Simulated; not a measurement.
# Fe3Mo: a trial structure relaxed, part 2 of 3

Aim: relax Fe3Mo from this start, A15 type (Pm-3n, No. 223), and see where it ends.

DFT r2SCAN, scalar-relativistic, plane waves, PAW. Earlier steps stand in the parts before.

### 3 Rough relaxation on the coarse mesh

File input.yaml:

```yaml
crystal:
  lattice:
    - [4.5693127014, 0.0, 0.0]
    - [0.0, 4.5693127014, 0.0]
    - [0.0, 0.0, 4.5693127014]
  atoms:
    - { symbol: Fe, position: [0.0, 0.5, 0.25], spin: 2.54 }
    - { symbol: Fe, position: [0.0, 0.5, 0.75], spin: 2.54 }
    - { symbol: Fe, position: [0.25, 0.0, 0.5], spin: 2.54 }
    - { symbol: Fe, position: [0.75, 0.0, 0.5], spin: 2.54 }
    - { symbol: Fe, position: [0.5, 0.75, 0.0], spin: 2.54 }
    - { symbol: Fe, position: [0.5, 0.25, 0.0], spin: 2.54 }
    - { symbol: Mo, position: [0.0, 0.0, 0.0], spin: -0.82 }
    - { symbol: Mo, position: [0.5, 0.5, 0.5], spin: -0.82 }
basis:
  ecutwfc: 500
kpoints:
  mp_grid: { grid: [4, 4, 4] }
hamiltonian:
  xc: r2scan
scf:
  occupations: { method: gaussian, width: 0.1 }
  lower_state_search: "off"
output:
  forces: true
  stress: true
  eigenvalues: true
  populations: true
magnetization:
  spin_polarized: true
relax:
  adjacent_minimum: "off"
  f_tol: 0.04
  max_steps: 70
  cell: { stress_tol: 0.4 }
```

Run with:

```bash
$ dft run input.yaml --threads 1 --pin off --max-ram 2560MiB --backend cpu --events-out ev --progress --plain --runs-dir out
```

What it wrote:

```text
Warning: RAYON_NUM_THREADS=1 ignored (pool sized by the plan → 1); use --threads N
Engine: dft, aarch64-unknown-linux-gnu
Pseudopotentials: kind: paw
Pseudopotential: Fe, paw, valence charge 16, recommended cutoff 500 eV (meta_gga), Fe.paw
Pseudopotential: Mo, paw, valence charge 14, recommended cutoff 500 eV (meta_gga), Mo.paw
Functional definition: r2SCAN
  parameter k0 = 0.174
  parameter k1 = 0.065
  parameter a1 = 4.9479
  exchange = r2scan_x(k0 = k0, k1 = k1, a1 = a1)
  correlation = r2scan_c
Crystal: 8 atoms, lattice volume = 95.401 Å³
Basis set: ecut = 500 eV, 2469 PW (Γ), exchange–correlation on 144×144×144 points (64 copies of the dense FFT grid, shifted against one another)
Bands: 85, of which v1, the nominal top of the filled ones, is band 62 counted from 1 (61 counted from 0)
Symmetry: 48 space group operations
Space group: Pm-3n (ITA 223), of the structure as read, at distance tolerance 4.6e-5 Å
Magnetic group: BNS 223.104 (UNI 1606), of the structure as read, at distance tolerance 4.6e-5 Å
k-points: 10 of 64
Non-local potential: Fe, projectors of the file, l = 0: 3, l = 1: 2, l = 2: 3, l = 3: 1
Non-local potential: Mo, projectors of the file, l = 0: 3, l = 1: 2, l = 2: 2, l = 3: 1
PAW form: soft (Blöchl's): semilocal exchange-correlation on the pseudo side does not see the compensation charge
PAW frozen core: Fe, regenerated for the run's functional (the file was generated under x = pbe(κ = 0.804, μ = 0.2195149727645171), c = pbe(β = 0.06672455060314922))
PAW frozen core: Mo, regenerated for the run's functional (the file was generated under x = pbe(κ = 0.804, μ = 0.2195149727645171), c = pbe(β = 0.06672455060314922))
PAW one-centre angular grid: Fe, 590 points (default); XC on 160 Gauss nodes
PAW one-centre angular grid: Mo, 590 points (default); XC on 160 Gauss nodes
Initial density: superposition of atomic densities (chi_scale 0.1, normalization cell)
Starting moments: Σ|m| = 16.88 μB on 8 of 8 sites
Initial wavefunctions: pseudopotential atomic-orbital guess
Functional: x = r2scan, c = r2scan; τ floored in thin density (d = 2e-4 eV/Å³)
SCF iter   1: F=-36820.874266 eV  HF=-36852.616184 eV  |F-HF|=3.17e1  |Δ(HF+E_count)|=         —  Δρ=9.11e-2 (↑5.59e-2 ↓9.11e-2)  dr2=3.71e1  dr2_τ=5.56e-1  dr2_m=6.05e-1  M=11.640 μB ∫|m|=13.751 μB  β_m=0.30  ethr=3.10e-3  ⟨swp⟩=5.5  Hψ=5547  notcnv=0  defer=19
preconditioner: auto → Kerker (q_TF=auto, 2.850 Å⁻¹)  [metal: Δε(μ)=0.042 eV  Ē_g=7.822 eV  σ=0.100 eV  W_gap=0.23  n_scr=32 (ndim 8)  ℏωp=29.4 eV  f_vac=0.000  D(μ)=4.25/eV (n_scr^D=32)]
spin=Collinear: Kerker preconditioning applied to the charge; magnetization (m = ρ↑ − ρ↓) channel mixes plain (no charge-response kernel on spin).
SCF iter   2: F=-36845.156444 eV  HF=-36848.855340 eV  |F-HF|=3.70e0  |Δ(HF+E_count)|=    3.76e0  Δρ=4.57e-2 (↑3.77e-2 ↓4.57e-2)  dr2=6.46e0  dr2_τ=1.36e-1  dr2_m=2.22e-1  M=11.666 μB ∫|m|=14.700 μB  β_m=1.00  ethr=3.10e-3  ⟨swp⟩=3.0  Hψ=3142  notcnv=0  defer=219  κ⁻¹=1.0e0(r=1)
SCF iter   3: F=-36848.002057 eV  HF=-36848.732207 eV  |F-HF|=7.30e-1  |Δ(HF+E_count)|=   1.23e-1  Δρ=2.80e-2 (↑1.91e-2 ↓2.80e-2)  dr2=1.85e0  dr2_τ=3.31e-2  dr2_m=8.84e-2  M=11.626 μB ∫|m|=15.492 μB  β_m=1.00  ethr=3.10e-3  ⟨swp⟩=2.5  Hψ=2473  notcnv=0  defer=219  κ⁻¹=4.9e-2(r=2)
SCF iter   4: F=-36848.925906 eV  HF=-36848.563634 eV  |F-HF|=3.62e-1  |Δ(HF+E_count)|=   1.69e-1  Δρ=1.21e-2 (↑6.20e-3 ↓1.21e-2)  dr2=1.24e-1  dr2_τ=2.73e-2  dr2_m=3.63e-2  M=11.628 μB ∫|m|=16.004 μB  β_m=1.00  ethr=1.49e-3  ⟨swp⟩=2.9  Hψ=2883  notcnv=0  defer=222  κ⁻¹=1.6e-4(r=3)
SCF iter   5: F=-36848.880156 eV  HF=-36848.723055 eV  |F-HF|=1.57e-1  |Δ(HF+E_count)|=   1.59e-1  Δρ=6.51e-3 (↑6.51e-3 ↓5.05e-3)  dr2=1.69e-1  dr2_τ=3.79e-3  dr2_m=3.14e-3  M=11.626 μB ∫|m|=16.125 μB  β_m=1.00  ethr=1.00e-4  ⟨swp⟩=2.0  Hψ=2589  notcnv=0  defer=222  κ⁻¹=2.2e-5(r=4)
SCF iter   6: F=-36849.009791 eV  HF=-36848.848236 eV  |F-HF|=1.62e-1  |Δ(HF+E_count)|=   1.25e-1  Δρ=3.89e-3 (↑3.89e-3 ↓1.54e-3)  dr2=1.40e-2  dr2_τ=7.80e-4  dr2_m=3.04e-3  M=11.627 μB ∫|m|=16.242 μB  β_m=1.00  ethr=1.00e-4  ⟨swp⟩=2.0  Hψ=2321  notcnv=0  defer=222  κ⁻¹=4.7e-6(r=5)
SCF iter   7: F=-36849.012100 eV  HF=-36848.922556 eV  |F-HF|=8.95e-2  |Δ(HF+E_count)|=   7.43e-2  Δρ=2.52e-3 (↑2.52e-3 ↓1.45e-3)  dr2=1.73e-2  dr2_τ=9.23e-5  dr2_m=6.94e-4  M=11.628 μB ∫|m|=16.306 μB  β_m=1.00  ethr=1.13e-5  ⟨swp⟩=2.0  Hψ=2947  notcnv=0  defer=222  κ⁻¹=1.1e-6(r=6)
SCF iter   8: F=-36849.028168 eV  HF=-36848.969593 eV  |F-HF|=5.86e-2  |Δ(HF+E_count)|=   4.70e-2  Δρ=1.12e-3 (↑9.08e-4 ↓1.12e-3)  dr2=9.85e-4  dr2_τ=2.18e-4  dr2_m=7.14e-4  M=11.630 μB ∫|m|=16.372 μB  β_m=1.00  ethr=1.13e-5  ⟨swp⟩=2.0  Hψ=2393  notcnv=0  defer=222  κ⁻¹=1.3e-7(r=7)
SCF iter   9: F=-36849.030845 eV  HF=-36848.995669 eV  |F-HF|=3.52e-2  |Δ(HF+E_count)|=   2.61e-2  Δρ=8.86e-4 (↑2.47e-4 ↓8.86e-4)  dr2=1.05e-3  dr2_τ=1.16e-5  dr2_m=2.06e-4  M=11.631 μB ∫|m|=16.413 μB  β_m=1.00  ethr=7.95e-7  ⟨swp⟩=2.0  Hψ=2880  notcnv=0  defer=222  κ⁻¹=2.3e-8(r=8)
SCF iter  10: F=-36849.032864 eV  HF=-36849.012231 eV  |F-HF|=2.06e-2  |Δ(HF+E_count)|=   1.66e-2  Δρ=5.96e-4 (↑1.72e-4 ↓5.96e-4)  dr2=3.42e-4  dr2_τ=5.94e-6  dr2_m=1.14e-4  M=11.632 μB ∫|m|=16.442 μB  β_m=1.20  ethr=7.95e-7  ⟨swp⟩=2.0  Hψ=2817  notcnv=0  defer=222
Mixer restart at iter 10: flushing history
spin-set hold released at iteration 10 (site moments contracting): the magnetisation degrees of freedom join the quasi-Newton model from the next iteration; the mixer history was flushed
SCF iter  11: F=-36849.033890 eV  HF=-36849.021528 eV  |F-HF|=1.24e-2  |Δ(HF+E_count)|=   9.30e-3  Δρ=3.82e-4 (↑1.26e-4 ↓3.82e-4)  dr2=1.38e-4  dr2_τ=2.76e-6  dr2_m=4.32e-5  M=11.632 μB ∫|m|=16.467 μB  β_m=1.20  ethr=2.76e-7  ⟨swp⟩=2.0  Hψ=2818  notcnv=0  defer=222  κ⁻¹=1.0e0(r=1)
SCF iter  12: F=-36849.034993 eV  HF=-36849.032612 eV  |F-HF|=2.38e-3  |Δ(HF+E_count)|=   1.11e-2  Δρ=2.21e-4 (↑1.50e-4 ↓2.21e-4)  dr2=3.95e-5  dr2_τ=4.27e-7  dr2_m=6.09e-6  M=11.633 μB ∫|m|=16.507 μB  β_m=1.20  ethr=1.11e-7  ⟨swp⟩=2.1  Hψ=2805  notcnv=0  defer=222  κ⁻¹=9.3e-3(r=2)
SCF iter  13: F=-36849.035302 eV  HF=-36849.035268 eV  |F-HF|=3.42e-5  |Δ(HF+E_count)|=   2.66e-3  Δρ=1.55e-4 (↑1.55e-4 ↓1.51e-4)  dr2=2.25e-5  dr2_τ=2.49e-7  dr2_m=5.41e-7  M=11.634 μB ∫|m|=16.536 μB  β_m=1.20  ethr=3.18e-8  ⟨swp⟩=2.5  Hψ=2931  notcnv=0  defer=222  κ⁻¹=7.7e-3(r=3)
SCF iter  14: F=-36849.035293 eV  HF=-36849.034952 eV  |F-HF|=3.42e-4  |Δ(HF+E_count)|=   3.16e-4  Δρ=8.23e-5 (↑7.36e-5 ↓8.23e-5)  dr2=1.02e-5  dr2_τ=1.45e-7  dr2_m=1.91e-7  M=11.635 μB ∫|m|=16.552 μB  β_m=1.20  ethr=1.81e-8  ⟨swp⟩=2.1  Hψ=2755  notcnv=0  defer=222  κ⁻¹=6.5e-3(r=4)
SCF iter  15: F=-36849.035295 eV  HF=-36849.035057 eV  |F-HF|=2.38e-4  |Δ(HF+E_count)|=   1.05e-4  Δρ=4.10e-5 (↑1.16e-5 ↓4.10e-5)  dr2=1.63e-6  dr2_τ=3.66e-8  dr2_m=3.53e-7  M=11.635 μB ∫|m|=16.554 μB  β_m=1.20  ethr=8.21e-9  ⟨swp⟩=2.5  Hψ=2698  notcnv=0  defer=222  κ⁻¹=1.3e-3(r=5)
SCF iter  16: F=-36849.035314 eV  HF=-36849.035267 eV  |F-HF|=4.66e-5  |Δ(HF+E_count)|=   2.10e-4  Δρ=2.02e-5 (↑1.18e-5 ↓2.02e-5)  dr2=2.02e-7  dr2_τ=9.91e-9  dr2_m=1.39e-7  M=11.634 μB ∫|m|=16.548 μB  β_m=1.20  ethr=1.32e-9  ⟨swp⟩=2.6  Hψ=2768  notcnv=0  defer=222  κ⁻¹=3.3e-4(r=6)
SCF iter  17: F=-36849.035319 eV  HF=-36849.035317 eV  |F-HF|=1.54e-6  |Δ(HF+E_count)|=   5.02e-5  Δρ=7.62e-6 (↑7.62e-6 ↓5.48e-6)  dr2=4.25e-8  dr2_τ=1.45e-9  dr2_m=6.93e-9  M=11.634 μB ∫|m|=16.544 μB  β_m=1.20  ethr=8.06e-11  ⟨swp⟩=12.0  Hψ=9409  notcnv=0  κ⁻¹=4.9e-5(r=7)
SCF iter  18: F=-36849.035319 eV  HF=-36849.035319 eV  |F-HF|=2.11e-7  |Δ(HF+E_count)|=   1.50e-6  Δρ=5.69e-6 (↑5.69e-6 ↓3.33e-6)  dr2=2.51e-8  dr2_τ=5.28e-10  dr2_m=3.37e-9  M=11.634 μB ∫|m|=16.544 μB  β_m=1.20  ethr=3.43e-11  ⟨swp⟩=4.7  Hψ=6154  notcnv=0  κ⁻¹=1.9e-5(r=8)
SCF iter  19: F=-36849.035319 eV  HF=-36849.035319 eV  |F-HF|=1.54e-7  |Δ(HF+E_count)|=   7.66e-8  Δρ=1.81e-6 (↑1.10e-6 ↓1.81e-6)  dr2=5.35e-9  dr2_τ=1.37e-10  dr2_m=4.60e-10  M=11.634 μB ∫|m|=16.543 μB  ethr=2.03e-11  ⟨swp⟩=5.0  Hψ=6576  notcnv=0
SCF 1 converged in 19 iterations: F = -36849.035319 eV  dr2 = 5.35e-9
relax step   1: F+E_penalty+E_count = -36849.03531899 eV  Δ(F+E_penalty+E_count) = +0.000e0 eV  max|allowed force component| = 3.267e-17 eV/Å  Δτ_max = 0.0000 Å  P = +13.887 GPa  Ω = 95.401 Å³  (19 SCF iters, dr2 threshold 1.00e-7 eV, accepted)
[... 19 lines left out ...]
relax step   2: F+E_penalty+E_count = -36849.26889176 eV  Δ(F+E_penalty+E_count) = -2.336e-1 eV  max|allowed force component| = 4.134e-17 eV/Å  Δτ_max = 0.0000 Å  P = +2.130 GPa  Ω = 100.364 Å³  energy of the carried Pulay correction = -5.181e-3 eV  (10 SCF iters, dr2 threshold 8.00e-7 eV, accepted)
[... 14 lines left out ...]
relax step   3: F+E_penalty+E_count = -36849.27484536 eV  Δ(F+E_penalty+E_count) = -5.954e-3 eV  max|allowed force component| = 7.488e-17 eV/Å  Δτ_max = 0.0000 Å  P = +0.205 GPa  Ω = 101.319 Å³  energy of the carried Pulay correction = -6.147e-3 eV  (8 SCF iters, dr2 threshold 8.00e-7 eV, accepted)
[... 14 lines left out ...]
relax step   4: F+E_penalty+E_count = -36849.28159836 eV  Δ(F+E_penalty+E_count) = -6.753e-3 eV  max|allowed force component| = 1.261e-16 eV/Å  Δτ_max = 0.0000 Å  P = +0.253 GPa  Ω = 101.319 Å³  stress off target by 2.53e-1 GPa  SCF on the basis re-selected at this cell (its energy is not comparable with the rows above)  (9 SCF iters)
basis re-selected at this cell: Δ(F+E_penalty+E_count) = -6.753e-3 eV, ΔP = +0.048 GPa vs the last step (what re-selecting the basis moved, of the pressure what is left beyond the Pulay correction that the steps carried, after the strain that the cell walked since its last selection, with what the two solves' SCF thresholds leave and, on support functions, any second-order correction that the steps lacked; it is no measure of the basis error at this ecutwfc). This SCF's stress stands 2.53e-1 GPa from its target on what of the cell is left free (relax.cell.stress_tol is 4.00e-1 GPa) and its largest allowed force component is 1.26e-16 eV/Å (relax.f_tol is 4.00e-2 eV/Å): within both
SCF converged after 9 iterations
Stability not checked: this state was not tested for a lower state beside it, because the mixer in use, unlike msr1, does not test its closes by its own steps (another_mixer; see scf.mixing.algorithm and scf.lower_state_search)
Magnetization: 11.7983 μB (67.8991 up, 56.1009 down)
Absolute magnetization: 17.7443 μB (∫|ρ↑−ρ↓|, with the PAW one-centre terms)
Spin contamination: 1.6143 ħ² per cell (⟨S²⟩ above its minimum at these occupations)
Per-site moments (μB) at R_I (Å): [(2.4264378254168446, 0.9615169695355035), (2.426437825416844, 0.9615169695355035), (2.4264378254168464, 0.9615169695355035), (2.4264378254168464, 0.9615169695355035), (2.4264378254168455, 0.9615169695355035), (2.426437825416846, 0.9615169695355035), (-0.92333561867814, 1.0750086527004903), (-0.9233356186781402, 1.0750086527004903)]
Free energy (F): -36849.281598 eV
Harris-Foulkes:  -36849.281598 eV  (|F-HF|=3.89e-9)
Internal energy: -36849.264517 eV  (E = F + TS)
E sigma→0 (E₀):  -36849.273058 eV
Entropy (-TS):   -0.017081 eV (-2.135 meV/atom)
Fermi energy:    19.123863 eV
--- Per-component energies (eV) ---
  E_band       = -1570.225257
  E_kinetic    = 2981.920794
  E_local      = -14593.887078  (includes V_loc(G=0)·N_el)
  E_nonlocal   = 1612.449283
  E_hartree    = 6029.269321
  E_xc         = -1037.185618
  E_vxc        = -1523.575287  (∫ρ·V_xc dr)
  E_paw        = -14704.502821  (= ΣΔE_a)
  E_vpaw       = -2213.173052  (= ΣTr[D̂ρ^β])
  E_aug_tail   = 0.001541  (compensation charges beyond the density's cutoff)
  E_vtau       = 107.497025  (kinetic-family band-sum trace: ∫τ·v_τ [+ j·A + Jᵃ·Aᵃ] dr)
  E_ewald      = -17135.150684
  E_core_change = -2.179257  (= ΣΔE_core)
  E_smearing   = -0.017081  (= −TS)
  E_closure    = -0.000000  (closes the sum)
  Σ components = -36849.281598   (vs F -36849.281598, Δ=0.00e0)
--- Forces (eV/Å), atoms counted from 1 ---
  atom   1  Fe     0.00000000    -0.00000000     0.00000000
  atom   2  Fe    -0.00000000     0.00000000    -0.00000000
  atom   3  Fe     0.00000000    -0.00000000    -0.00000000
  atom   4  Fe     0.00000000     0.00000000     0.00000000
  atom   5  Fe     0.00000000     0.00000000     0.00000000
  atom   6  Fe    -0.00000000    -0.00000000    -0.00000000
  atom   7  Mo     0.00000000    -0.00000000     0.00000000
  atom   8  Mo    -0.00000000     0.00000000    -0.00000000
  max |Σ_I F_I| component: 6.94e-17 eV/Å
--- Stress (GPa, compression-positive) ---
        0.252817       0.000000       0.000000
        0.000000       0.252817       0.000000
        0.000000       0.000000       0.252817
  P = ⅓ Tr σ = 0.2528 GPa (2.528 kbar)
--- Band table (eV; the first three rows and the last of 20) ---
  k-point 0 ↑: bands = ["-73.2022", "-73.1882", "-73.1882", "-73.1299", "-73.1299", "-73.1299", "-43.4965", "-43.4959", "-38.0300", "-38.0300", "-37.9953", "-37.9523", "-37.9523", "-37.9523", "-37.8787", "-37.8787", "-37.8787", "-37.8743", "-37.8743", "-37.8743", "-37.8529", "-37.8529", "-37.8529", "-37.5536", "-37.5536", "-37.5536", "-16.8217", "-16.8217", "-16.8217", "-16.8060", "-16.8060", "-16.8060", "10.5273", "13.5328", "13.5328", "14.3503", "14.3503", "14.3503", "14.6873", "14.6873", "14.6873", "14.7809", "14.9145", "14.9349", "15.2524", "15.2524", "15.2524", "15.7683", "15.7683", "16.3120", "16.3120", "16.4878", "16.4878", "16.4878", "16.8718", "16.8718", "16.9464", "16.9464", "16.9464", "17.0453", "17.0453", "17.0453", "17.0625", "17.0625", "17.0625", "19.4488", "19.4488", "19.4488", "19.6023", "19.6023", "19.6023", "19.6668", "19.6668", "20.1717", "20.1717", "20.1717", "23.0953", "25.3289", "25.3289", "27.9759", "27.9759", "27.9759", "28.7431", "28.7431", "28.7431"]
[... 3 lines left out ...]
--- Relaxed structure (3 steps of the walk, 3 accepted, 1 SCFs on fresh bases) ---
  F+E_penalty+E_count = -36849.28159836 eV   max|allowed force component| = 1.261e-16 eV/Å   (the final SCF, on the basis selected at the relaxed cell)
  cell:  # Å, volume = 101.3186 Å³
    - [4.661900458353957, 1.925929944387236e-34, -1.6049416203226964e-34]
    - [-8.345696425678021e-34, 4.661900458353957, -1.364200377274292e-34]
    - [-1.2839532962581572e-34, -8.024708101613482e-36, 4.661900458353957]
  atoms:
    - { symbol: Fe, position: [-3.521079397451848e-34, 0.5, 0.25] }
    - { symbol: Fe, position: [-3.4859550423200367e-34, 0.5, 0.7499999999999999] }
    - { symbol: Fe, position: [0.25, 1.7529248482969578e-34, 0.5] }
    - { symbol: Fe, position: [0.7499999999999999, 3.8076996235079186e-34, 0.5] }
    - { symbol: Fe, position: [0.5, 0.7499999999999999, 2.738602064183412e-35] }
    - { symbol: Fe, position: [0.5, 0.25, 2.475169400694827e-35] }
    - { symbol: Mo, position: [-1.8131576291675246e-34, 4.883382999419639e-34, -1.152517902762558e-36] }
    - { symbol: Mo, position: [0.5, 0.5, 0.5] }
--- Löwdin populations: 8 sites ---
  site symbol       q [e]    m [muB]
     0     Fe     15.6880     2.4731
     1     Fe     15.6880     2.4731
     2     Fe     15.6880     2.4731
     3     Fe     15.6880     2.4731
     4     Fe     15.6880     2.4731
     5     Fe     15.6880     2.4731
     6     Mo     14.1950    -1.2744
     7     Mo     14.1950    -1.2744
  spilling = 0.011950 (of n_electrons = 124.000000)
```

It took 2.6 min on 1 thread of Arm Neoverse V1, shared host; peak memory 0.7 GiB.

The steps of the relaxation:

| step | energy from step 1 (eV/cell) | largest force component (eV/Å) | pressure (GPa) | volume (Å³) |
| --- | --- | --- | --- | --- |
| 1 | 0.0000 | 0.0000 | 13.89 | 95.40 |
| 2 | -0.2336 | 0.0000 | 2.13 | 100.36 |
| 3 | -0.2395 | 0.0000 | 0.21 | 101.32 |
| 4 | -0.2463 | 0.0000 | 0.25 | 101.32 |

Step 1 is the start. Step 4 repeats the geometry before it on a plane-wave basis chosen anew for that cell, so its energy need not be comparable with the rows above.

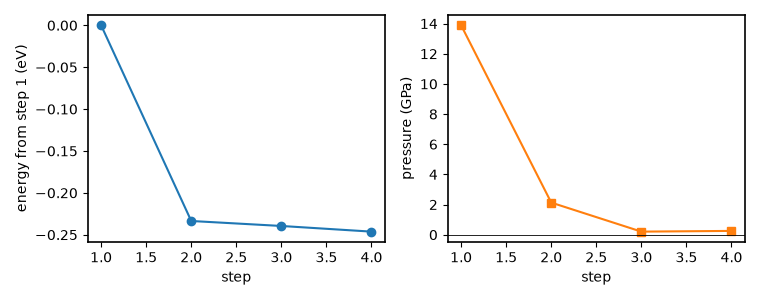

Energy and pressure along the relaxation.

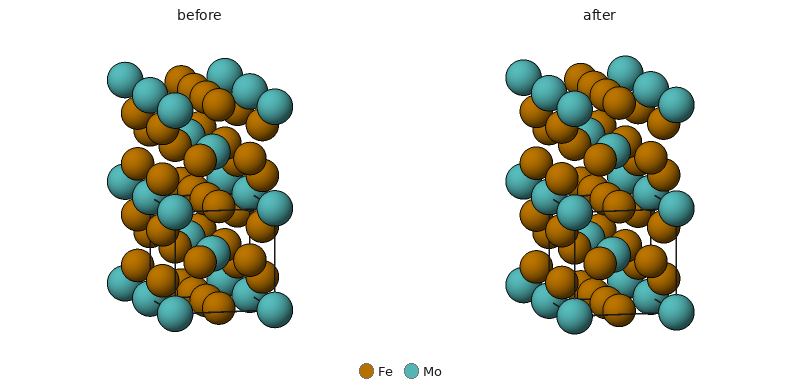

The structure before (left) and after (right) the relaxation, drawn at the same scale.

|  | before | after | change |
| --- | --- | --- | --- |
| a (Å) | 4.569 | 4.662 | +2.0 % |
| b (Å) | 4.569 | 4.662 | +2.0 % |
| c (Å) | 4.569 | 4.662 | +2.0 % |
| volume (Å³/atom) | 11.93 | 12.66 | +6.2 % |
| shortest distance (Å) | 2.285 | 2.331 | +2.0 % |
| space group (0.01 Å) | Pm-3n | Pm-3n | same |

Forces and stress were held to the start's 48 operations: a distortion of lower symmetry was not tested.

Site by site:

```
atom  moment in the atom's sphere (μB)  Löwdin electrons
 Fe1                              2.43             15.69
 Fe2                              2.43             15.69
 Fe3                              2.43             15.69
 Fe4                              2.43             15.69
 Fe5                              2.43             15.69
 Fe6                              2.43             15.69
 Mo7                             -0.92             14.19
 Mo8                             -0.92             14.19
```

The Löwdin counts miss 1.48 of the 124 electrons, which the atomic orbitals do not span, so they are no charges.

(Part 2 of 3 ends here.)
